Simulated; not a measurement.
Run report: AlN₂H₆F, molecular dynamics (part 1 of 3)

- system: AlN₂H₆F
- method: RKS PBE0-D4/6-31G*

It belongs to a series of runs on one base structure; here: dynamics from the highest image of the converged band. Figures and captions count atoms from 1; the log counts them from 0 in places.

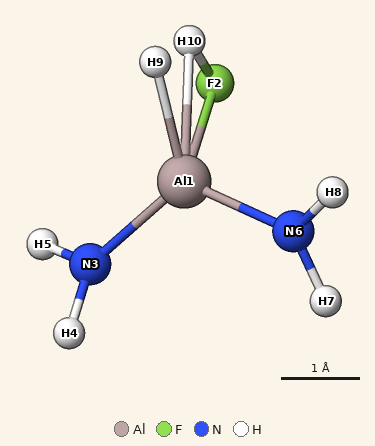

**Figure 1.** The structure as given in the input (ball-and-stick view, seen at a tilt; atoms are numbered from 1 in the order of the input). Sticks mark near contacts. Bond lengths as drawn: Al–F 1.99 Å, Al–H 1.69 to 1.94 Å, Al–N 1.78 Å, F–H 1.02 Å and H–N 1.01 Å.

## Key numbers

```tsv
quantity	value
outcome	finished
mean temperature over the second half	1108 K
trajectory	200 steps, 100 fs
ensemble	nve
temperature in the input	100.0 K
time step	0.5 fs
potential energy (last step)	−12384.1533 eV
mean-field energy (last step)	−12384.0472 eV
largest force (length of the vector) (last step)	3.553 eV/Å
hardware	1 thread of Arm Neoverse V1, 24 GiB of memory available, shared host
wall time	11 min
peak memory	0.14 GiB
```

## Notes

So short a trajectory is not equilibrated.

## Input file
```yaml
crystal:
  periodic: [false, false, false]
  atoms:
    - { symbol: Al, position_ang: [0.004775, 0.50539, -0.238702] }
    - { symbol: F, position_ang: [0.210465, 0.332233, 1.728058] }
    - { symbol: "N", position_ang: [1.559445, -0.117367, -0.841351] }
    - { symbol: H, position_ang: [1.728195, -0.37896, -1.801594] }
    - { symbol: H, position_ang: [2.425736, -0.109394, -0.322906] }
    - { symbol: "N", position_ang: [-1.545687, -0.052621, -0.903154] }
    - { symbol: H, position_ang: [-1.701373, -0.949038, -1.341045] }
    - { symbol: H, position_ang: [-2.400967, 0.482972, -0.872818] }
    - { symbol: H, position_ang: [-0.163589, 2.054358, 0.411816] }
    - { symbol: H, position_ang: [0.028803, 1.315429, 1.522895] }
basis:
  gaussian: { orbitals: "6-31G*" }
hamiltonian:
  xc: pbe0
  dispersion: d4
md:
  timestep: 0.5
  n_steps: 200
  ensemble: nve
  temperature: 100.0
  initial_velocities: maxwell_boltzmann
  seed: 2556
```

Command:
```bash
dft run input.yaml --threads 1 --pin off --max-ram 2048MiB --backend cpu --events-out ev --progress --plain --runs-dir out
```

## What the program printed
```
Engine: dft, aarch64-unknown-linux-gnu
Functional definition: PBE0
  parameter a = 0.25
  parameter kappa = 0.804
  parameter beta = 0.06672455060314922
  exchange = (1 - a)*pbe_x(kappa = kappa, mu = beta*pi^2/3) + a*exact_x
  correlation = pbe_c(beta = beta)
828 factors; integrals over basis functions are off by at most 4.1e-4 eV
mean field evaluation 1: about -12371.8178 eV, gradient 7.7e1 eV
mean field evaluation 2: about -12357.9136 eV, gradient 1.1e2 eV
mean field evaluation 4: about -12383.1530 eV, gradient 4.0e0 eV
mean field evaluation 8: about -12383.1922 eV, gradient 2.8e-2 eV
mean field -12383.19223578 eV, -455.0739210357 hartree, gradient 6.5e-5 eV, S^2 0.000000; 0 other end points of the search recorded, 0 dependent functions left out
the calculation of the forces begins
reference -12383.19227077 eV, -455.0739223215 hartree; 21, 21 occupied and 55, 55 virtual orbitals, 828 factors
md step     0: t =     0.00 fs  T =   100.0 K  F+E_penalty+E_count = -12383.31855516 eV  E_kin = 0.103408 eV  conserved = -12383.21514716 eV  (23 SCF iters)
these checks for a lower state are left out or cut short: starts, cluster_reference, orbital_swaps, neighbouring_geometries, increment
828 factors; integrals over basis functions are off by at most 4.0e-4 eV
mean field evaluation 16: about -12383.1731 eV, gradient 1.4e-3 eV
mean field -12383.18917256 eV, -455.0738084644 hartree, gradient 5.5e-6 eV, S^2 0.000000; 0 other end points of the search recorded, 0 dependent functions left out
the calculation of the forces begins
reference -12383.18920754 eV, -455.0738097501 hartree; 21, 21 occupied and 55, 55 virtual orbitals, 828 factors
md step     1: t =     0.50 fs  T =    97.2 K  F+E_penalty+E_count = -12383.31558346 eV  E_kin = 0.100501 eV  conserved = -12383.21508267 eV  (29 SCF iters)
[... from here on the SCF iterations and repeated set-up lines of each step are left out, up to the last step ...]
md step     2: t =     1.00 fs  T =    89.9 K  F+E_penalty+E_count = -12383.30791434 eV  E_kin = 0.093011 eV  conserved = -12383.21490374 eV  (28 SCF iters)
md step     3: t =     1.50 fs  T =    80.9 K  F+E_penalty+E_count = -12383.29834284 eV  E_kin = 0.083656 eV  conserved = -12383.21468707 eV  (22 SCF iters)
md step     4: t =     2.00 fs  T =    73.2 K  F+E_penalty+E_count = -12383.29023071 eV  E_kin = 0.075699 eV  conserved = -12383.21453164 eV  (22 SCF iters)
md step     5: t =     2.50 fs  T =    69.1 K  F+E_penalty+E_count = -12383.28598555 eV  E_kin = 0.071478 eV  conserved = -12383.21450736 eV  (22 SCF iters)
md step     6: t =     3.00 fs  T =    69.0 K  F+E_penalty+E_count = -12383.28599729 eV  E_kin = 0.071382 eV  conserved = -12383.21461553 eV  (23 SCF iters)
md step     7: t =     3.50 fs  T =    71.4 K  F+E_penalty+E_count = -12383.28861124 eV  E_kin = 0.073819 eV  conserved = -12383.21479212 eV  (23 SCF iters)
md step     8: t =     4.00 fs  T =    73.6 K  F+E_penalty+E_count = -12383.29110538 eV  E_kin = 0.076159 eV  conserved = -12383.21494611 eV  (23 SCF iters)
md step     9: t =     4.50 fs  T =    73.6 K  F+E_penalty+E_count = -12383.29108679 eV  E_kin = 0.076079 eV  conserved = -12383.21500780 eV  (23 SCF iters)
md step    10: t =     5.00 fs  T =    70.2 K  F+E_penalty+E_count = -12383.28757714 eV  E_kin = 0.072620 eV  conserved = -12383.21495753 eV  (22 SCF iters)
md step    11: t =     5.50 fs  T =    64.3 K  F+E_penalty+E_count = -12383.28133329 eV  E_kin = 0.066507 eV  conserved = -12383.21482666 eV  (22 SCF iters)
md step    12: t =     6.00 fs  T =    57.7 K  F+E_penalty+E_count = -12383.27436879 eV  E_kin = 0.059690 eV  conserved = -12383.21467850 eV  (23 SCF iters)
md step    13: t =     6.50 fs  T =    52.6 K  F+E_penalty+E_count = -12383.26897088 eV  E_kin = 0.054392 eV  conserved = -12383.21457924 eV  (22 SCF iters)
md step    14: t =     7.00 fs  T =    50.4 K  F+E_penalty+E_count = -12383.26666741 eV  E_kin = 0.052097 eV  conserved = -12383.21457052 eV  (22 SCF iters)
md step    15: t =     7.50 fs  T =    51.2 K  F+E_penalty+E_count = -12383.26757902 eV  E_kin = 0.052927 eV  conserved = -12383.21465250 eV  (23 SCF iters)
md step    16: t =     8.00 fs  T =    53.8 K  F+E_penalty+E_count = -12383.27041807 eV  E_kin = 0.055633 eV  conserved = -12383.21478482 eV  (22 SCF iters)
md step    17: t =     8.50 fs  T =    56.3 K  F+E_penalty+E_count = -12383.27312180 eV  E_kin = 0.058218 eV  conserved = -12383.21490386 eV  (22 SCF iters)
md step    18: t =     9.00 fs  T =    57.0 K  F+E_penalty+E_count = -12383.27384615 eV  E_kin = 0.058896 eV  conserved = -12383.21494999 eV  (22 SCF iters)
md step    19: t =     9.50 fs  T =    55.1 K  F+E_penalty+E_count = -12383.27188889 eV  E_kin = 0.056993 eV  conserved = -12383.21489586 eV  (25 SCF iters)
md step    20: t =    10.00 fs  T =    51.6 K  F+E_penalty+E_count = -12383.26810217 eV  E_kin = 0.053338 eV  conserved = -12383.21476375 eV  (23 SCF iters)
md step    21: t =    10.50 fs  T =    48.3 K  F+E_penalty+E_count = -12383.26453044 eV  E_kin = 0.049909 eV  conserved = -12383.21462153 eV  (22 SCF iters)
md step    22: t =    11.00 fs  T =    47.2 K  F+E_penalty+E_count = -12383.26335883 eV  E_kin = 0.048809 eV  conserved = -12383.21454995 eV  (22 SCF iters)
md step    23: t =    11.50 fs  T =    49.4 K  F+E_penalty+E_count = -12383.26567731 eV  E_kin = 0.051081 eV  conserved = -12383.21459617 eV  (23 SCF iters)
md step    24: t =    12.00 fs  T =    54.2 K  F+E_penalty+E_count = -12383.27076577 eV  E_kin = 0.056023 eV  conserved = -12383.21474310 eV  (22 SCF iters)
md step    25: t =    12.50 fs  T =    59.4 K  F+E_penalty+E_count = -12383.27635713 eV  E_kin = 0.061439 eV  conserved = -12383.21491774 eV  (23 SCF iters)
md step    26: t =    13.00 fs  T =    62.6 K  F+E_penalty+E_count = -12383.27975024 eV  E_kin = 0.064717 eV  conserved = -12383.21503342 eV  (23 SCF iters)
md step    27: t =    13.50 fs  T =    62.0 K  F+E_penalty+E_count = -12383.27914388 eV  E_kin = 0.064109 eV  conserved = -12383.21503504 eV  (23 SCF iters)
md step    28: t =    14.00 fs  T =    57.6 K  F+E_penalty+E_count = -12383.27449863 eV  E_kin = 0.059576 eV  conserved = -12383.21492213 eV  (22 SCF iters)
md step    29: t =    14.50 fs  T =    51.1 K  F+E_penalty+E_count = -12383.26755600 eV  E_kin = 0.052812 eV  conserved = -12383.21474449 eV  (22 SCF iters)
md step    30: t =    15.00 fs  T =    45.0 K  F+E_penalty+E_count = -12383.26107392 eV  E_kin = 0.046497 eV  conserved = -12383.21457731 eV  (23 SCF iters)
md step    31: t =    15.50 fs  T =    41.7 K  F+E_penalty+E_count = -12383.25765544 eV  E_kin = 0.043166 eV  conserved = -12383.21448976 eV  (23 SCF iters)
md step    32: t =    16.00 fs  T =    42.7 K  F+E_penalty+E_count = -12383.25866673 eV  E_kin = 0.044149 eV  conserved = -12383.21451749 eV  (21 SCF iters)
md step    33: t =    16.50 fs  T =    47.4 K  F+E_penalty+E_count = -12383.26367624 eV  E_kin = 0.049027 eV  conserved = -12383.21464969 eV  (22 SCF iters)
md step    34: t =    17.00 fs  T =    54.0 K  F+E_penalty+E_count = -12383.27062461 eV  E_kin = 0.055791 eV  conserved = -12383.21483339 eV  (23 SCF iters)
md step    35: t =    17.50 fs  T =    59.6 K  F+E_penalty+E_count = -12383.27665086 eV  E_kin = 0.061656 eV  conserved = -12383.21499476 eV  (23 SCF iters)
md step    36: t =    18.00 fs  T =    62.1 K  F+E_penalty+E_count = -12383.27924845 eV  E_kin = 0.064181 eV  conserved = -12383.21506768 eV  (22 SCF iters)
md step    37: t =    18.50 fs  T =    60.2 K  F+E_penalty+E_count = -12383.27729824 eV  E_kin = 0.062277 eV  conserved = -12383.21502080 eV  (23 SCF iters)
md step    38: t =    19.00 fs  T =    54.8 K  F+E_penalty+E_count = -12383.27154289 eV  E_kin = 0.056667 eV  conserved = -12383.21487569 eV  (23 SCF iters)
md step    39: t =    19.50 fs  T =    47.9 K  F+E_penalty+E_count = -12383.26423761 eV  E_kin = 0.049535 eV  conserved = -12383.21470246 eV  (23 SCF iters)
md step    40: t =    20.00 fs  T =    42.0 K  F+E_penalty+E_count = -12383.25806163 eV  E_kin = 0.043475 eV  conserved = -12383.21458689 eV  (23 SCF iters)
md step    41: t =    20.50 fs  T =    38.9 K  F+E_penalty+E_count = -12383.25479549 eV  E_kin = 0.040211 eV  conserved = -12383.21458476 eV  (22 SCF iters)
md step    42: t =    21.00 fs  T =    38.5 K  F+E_penalty+E_count = -12383.25447562 eV  E_kin = 0.039788 eV  conserved = -12383.21468783 eV  (25 SCF iters)
md step    43: t =    21.50 fs  T =    39.3 K  F+E_penalty+E_count = -12383.25551776 eV  E_kin = 0.040687 eV  conserved = -12383.21483079 eV  (23 SCF iters)
md step    44: t =    22.00 fs  T =    39.4 K  F+E_penalty+E_count = -12383.25571071 eV  E_kin = 0.040779 eV  conserved = -12383.21493171 eV  (22 SCF iters)
md step    45: t =    22.50 fs  T =    37.3 K  F+E_penalty+E_count = -12383.25347589 eV  E_kin = 0.038539 eV  conserved = -12383.21493703 eV  (22 SCF iters)
md step    46: t =    23.00 fs  T =    32.7 K  F+E_penalty+E_count = -12383.24870444 eV  E_kin = 0.033859 eV  conserved = -12383.21484506 eV  (22 SCF iters)
md step    47: t =    23.50 fs  T =    27.2 K  F+E_penalty+E_count = -12383.24279857 eV  E_kin = 0.028097 eV  conserved = -12383.21470110 eV  (23 SCF iters)
md step    48: t =    24.00 fs  T =    22.6 K  F+E_penalty+E_count = -12383.23797888 eV  E_kin = 0.023406 eV  conserved = -12383.21457265 eV  (21 SCF iters)
md step    49: t =    24.50 fs  T =    21.0 K  F+E_penalty+E_count = -12383.23623507 eV  E_kin = 0.021716 eV  conserved = -12383.21451880 eV  (21 SCF iters)
md step    50: t =    25.00 fs  T =    23.1 K  F+E_penalty+E_count = -12383.23840343 eV  E_kin = 0.023838 eV  conserved = -12383.21456512 eV  (21 SCF iters)
md step    51: t =    25.50 fs  T =    28.1 K  F+E_penalty+E_count = -12383.24376250 eV  E_kin = 0.029068 eV  conserved = -12383.21469441 eV  (22 SCF iters)
md step    52: t =    26.00 fs  T =    34.3 K  F+E_penalty+E_count = -12383.25029942 eV  E_kin = 0.035445 eV  conserved = -12383.21485442 eV  (22 SCF iters)
md step    53: t =    26.50 fs  T =    39.2 K  F+E_penalty+E_count = -12383.25552756 eV  E_kin = 0.040549 eV  conserved = -12383.21497868 eV  (23 SCF iters)
md step    54: t =    27.00 fs  T =    41.1 K  F+E_penalty+E_count = -12383.25752984 eV  E_kin = 0.042518 eV  conserved = -12383.21501216 eV  (22 SCF iters)
md step    55: t =    27.50 fs  T =    39.5 K  F+E_penalty+E_count = -12383.25581696 eV  E_kin = 0.040882 eV  conserved = -12383.21493472 eV  (22 SCF iters)
md step    56: t =    28.00 fs  T =    35.6 K  F+E_penalty+E_count = -12383.25162257 eV  E_kin = 0.036846 eV  conserved = -12383.21477616 eV  (22 SCF iters)
md step    57: t =    28.50 fs  T =    31.7 K  F+E_penalty+E_count = -12383.24742278 eV  E_kin = 0.032813 eV  conserved = -12383.21460969 eV  (22 SCF iters)
md step    58: t =    29.00 fs  T =    30.2 K  F+E_penalty+E_count = -12383.24579832 eV  E_kin = 0.031279 eV  conserved = -12383.21451891 eV  (22 SCF iters)
md step    59: t =    29.50 fs  T =    32.5 K  F+E_penalty+E_count = -12383.24815094 eV  E_kin = 0.033599 eV  conserved = -12383.21455217 eV  (22 SCF iters)
md step    60: t =    30.00 fs  T =    38.0 K  F+E_penalty+E_count = -12383.25396792 eV  E_kin = 0.039275 eV  conserved = -12383.21469292 eV  (22 SCF iters)
md step    61: t =    30.50 fs  T =    44.7 K  F+E_penalty+E_count = -12383.26107442 eV  E_kin = 0.046205 eV  conserved = -12383.21486928 eV  (23 SCF iters)
md step    62: t =    31.00 fs  T =    50.0 K  F+E_penalty+E_count = -12383.26673081 eV  E_kin = 0.051735 eV  conserved = -12383.21499559 eV  (23 SCF iters)
md step    63: t =    31.50 fs  T =    52.2 K  F+E_penalty+E_count = -12383.26894907 eV  E_kin = 0.053931 eV  conserved = -12383.21501778 eV  (23 SCF iters)
md step    64: t =    32.00 fs  T =    50.7 K  F+E_penalty+E_count = -12383.26734381 eV  E_kin = 0.052410 eV  conserved = -12383.21493431 eV  (23 SCF iters)
md step    65: t =    32.50 fs  T =    46.8 K  F+E_penalty+E_count = -12383.26316933 eV  E_kin = 0.048378 eV  conserved = -12383.21479093 eV  (24 SCF iters)
md step    66: t =    33.00 fs  T =    42.5 K  F+E_penalty+E_count = -12383.25862161 eV  E_kin = 0.043967 eV  conserved = -12383.21465452 eV  (22 SCF iters)
md step    67: t =    33.50 fs  T =    39.9 K  F+E_penalty+E_count = -12383.25579840 eV  E_kin = 0.041215 eV  conserved = -12383.21458308 eV  (23 SCF iters)
md step    68: t =    34.00 fs  T =    39.8 K  F+E_penalty+E_count = -12383.25579541 eV  E_kin = 0.041194 eV  conserved = -12383.21460161 eV  (22 SCF iters)
md step    69: t =    34.50 fs  T =    42.2 K  F+E_penalty+E_count = -12383.25831010 eV  E_kin = 0.043615 eV  conserved = -12383.21469479 eV  (23 SCF iters)
md step    70: t =    35.00 fs  T =    45.5 K  F+E_penalty+E_count = -12383.26187820 eV  E_kin = 0.047063 eV  conserved = -12383.21481568 eV  (23 SCF iters)
md step    71: t =    35.50 fs  T =    48.1 K  F+E_penalty+E_count = -12383.26461252 eV  E_kin = 0.049708 eV  conserved = -12383.21490494 eV  (23 SCF iters)
md step    72: t =    36.00 fs  T =    48.6 K  F+E_penalty+E_count = -12383.26513696 eV  E_kin = 0.050223 eV  conserved = -12383.21491346 eV  (22 SCF iters)
md step    73: t =    36.50 fs  T =    46.9 K  F+E_penalty+E_count = -12383.26334297 eV  E_kin = 0.048517 eV  conserved = -12383.21482582 eV  (23 SCF iters)
md step    74: t =    37.00 fs  T =    44.4 K  F+E_penalty+E_count = -12383.26061936 eV  E_kin = 0.045948 eV  conserved = -12383.21467176 eV  (23 SCF iters)
md step    75: t =    37.50 fs  T =    43.4 K  F+E_penalty+E_count = -12383.25937176 eV  E_kin = 0.044852 eV  conserved = -12383.21451994 eV  (23 SCF iters)
md step    76: t =    38.00 fs  T =    45.9 K  F+E_penalty+E_count = -12383.26195353 eV  E_kin = 0.047507 eV  conserved = -12383.21444643 eV  (23 SCF iters)
md step    77: t =    38.50 fs  T =    53.2 K  F+E_penalty+E_count = -12383.26950031 eV  E_kin = 0.055009 eV  conserved = -12383.21449171 eV  (23 SCF iters)
md step    78: t =    39.00 fs  T =    64.5 K  F+E_penalty+E_count = -12383.28131711 eV  E_kin = 0.066682 eV  conserved = -12383.21463485 eV  (23 SCF iters)
md step    79: t =    39.50 fs  T =    77.7 K  F+E_penalty+E_count = -12383.29520069 eV  E_kin = 0.080395 eV  conserved = -12383.21480555 eV  (28 SCF iters)
md step    80: t =    40.00 fs  T =    90.5 K  F+E_penalty+E_count = -12383.30852118 eV  E_kin = 0.093597 eV  conserved = -12383.21492407 eV  (28 SCF iters)
md step    81: t =    40.50 fs  T =   101.1 K  F+E_penalty+E_count = -12383.31945397 eV  E_kin = 0.104511 eV  conserved = -12383.21494314 eV  (29 SCF iters)
md step    82: t =    41.00 fs  T =   109.1 K  F+E_penalty+E_count = -12383.32772616 eV  E_kin = 0.112859 eV  conserved = -12383.21486684 eV  (29 SCF iters)
md step    83: t =    41.50 fs  T =   115.9 K  F+E_penalty+E_count = -12383.33457262 eV  E_kin = 0.119830 eV  conserved = -12383.21474237 eV  (29 SCF iters)
md step    84: t =    42.00 fs  T =   123.2 K  F+E_penalty+E_count = -12383.34201293 eV  E_kin = 0.127378 eV  conserved = -12383.21463502 eV  (29 SCF iters)
md step    85: t =    42.50 fs  T =   132.7 K  F+E_penalty+E_count = -12383.35184354 eV  E_kin = 0.137246 eV  conserved = -12383.21459723 eV  (26 SCF iters)
md step    86: t =    43.00 fs  T =   145.2 K  F+E_penalty+E_count = -12383.36482026 eV  E_kin = 0.150174 eV  conserved = -12383.21464625 eV  (29 SCF iters)
md step    87: t =    43.50 fs  T =   160.2 K  F+E_penalty+E_count = -12383.38038369 eV  E_kin = 0.165626 eV  conserved = -12383.21475773 eV  (28 SCF iters)
md step    88: t =    44.00 fs  T =   176.2 K  F+E_penalty+E_count = -12383.39703928 eV  E_kin = 0.182165 eV  conserved = -12383.21487418 eV  (28 SCF iters)
md step    89: t =    44.50 fs  T =   191.8 K  F+E_penalty+E_count = -12383.41324229 eV  E_kin = 0.198314 eV  conserved = -12383.21492865 eV  (28 SCF iters)
md step    90: t =    45.00 fs  T =   206.5 K  F+E_penalty+E_count = -12383.42841994 eV  E_kin = 0.213546 eV  conserved = -12383.21487404 eV  (29 SCF iters)
md step    91: t =    45.50 fs  T =   221.4 K  F+E_penalty+E_count = -12383.44367393 eV  E_kin = 0.228965 eV  conserved = -12383.21470896 eV  (29 SCF iters)
md step    92: t =    46.00 fs  T =   239.1 K  F+E_penalty+E_count = -12383.46175641 eV  E_kin = 0.247265 eV  conserved = -12383.21449152 eV  (29 SCF iters)
md step    93: t =    46.50 fs  T =   262.9 K  F+E_penalty+E_count = -12383.48613872 eV  E_kin = 0.271815 eV  conserved = -12383.21432341 eV  (29 SCF iters)
md step    94: t =    47.00 fs  T =   295.1 K  F+E_penalty+E_count = -12383.51944787 eV  E_kin = 0.305148 eV  conserved = -12383.21429971 eV  (29 SCF iters)
md step    95: t =    47.50 fs  T =   336.1 K  F+E_penalty+E_count = -12383.56203539 eV  E_kin = 0.347586 eV  conserved = -12383.21444936 eV  (28 SCF iters, 3 dispersion substeps)
md step    96: t =    48.00 fs  T =   383.8 K  F+E_penalty+E_count = -12383.61155263 eV  E_kin = 0.396840 eV  conserved = -12383.21471245 eV  (28 SCF iters, 3 dispersion substeps)
md step    97: t =    48.50 fs  T =   434.1 K  F+E_penalty+E_count = -12383.66388049 eV  E_kin = 0.448910 eV  conserved = -12383.21497056 eV  (28 SCF iters, 3 dispersion substeps)
md step    98: t =    49.00 fs  T =   483.4 K  F+E_penalty+E_count = -12383.71494771 eV  E_kin = 0.499836 eV  conserved = -12383.21511213 eV  (27 SCF iters, 3 dispersion substeps)
md step    99: t =    49.50 fs  T =   529.3 K  F+E_penalty+E_count = -12383.76246442 eV  E_kin = 0.547379 eV  conserved = -12383.21508589 eV  (28 SCF iters, 3 dispersion substeps)
md step   100: t =    50.00 fs  T =   572.3 K  F+E_penalty+E_count = -12383.80674117 eV  E_kin = 0.591823 eV  conserved = -12383.21491776 eV  (28 SCF iters, 3 dispersion substeps)
md step   101: t =    50.50 fs  T =   614.7 K  F+E_penalty+E_count = -12383.85031141 eV  E_kin = 0.635618 eV  conserved = -12383.21469303 eV  (28 SCF iters, 3 dispersion substeps)
md step   102: t =    51.00 fs  T =   659.6 K  F+E_penalty+E_count = -12383.89662265 eV  E_kin = 0.682104 eV  conserved = -12383.21451851 eV  (28 SCF iters, 3 dispersion substeps)
md step   103: t =    51.50 fs  T =   709.7 K  F+E_penalty+E_count = -12383.94837812 eV  E_kin = 0.733895 eV  conserved = -12383.21448309 eV  (27 SCF iters, 3 dispersion substeps)
md step   104: t =    52.00 fs  T =   765.4 K  F+E_penalty+E_count = -12384.00615886 eV  E_kin = 0.791532 eV  conserved = -12383.21462692 eV  (25 SCF iters, 3 dispersion substeps)
md step   105: t =    52.50 fs  T =   824.8 K  F+E_penalty+E_count = -12384.06782233 eV  E_kin = 0.852899 eV  conserved = -12383.21492286 eV  (28 SCF iters, 3 dispersion substeps)
```
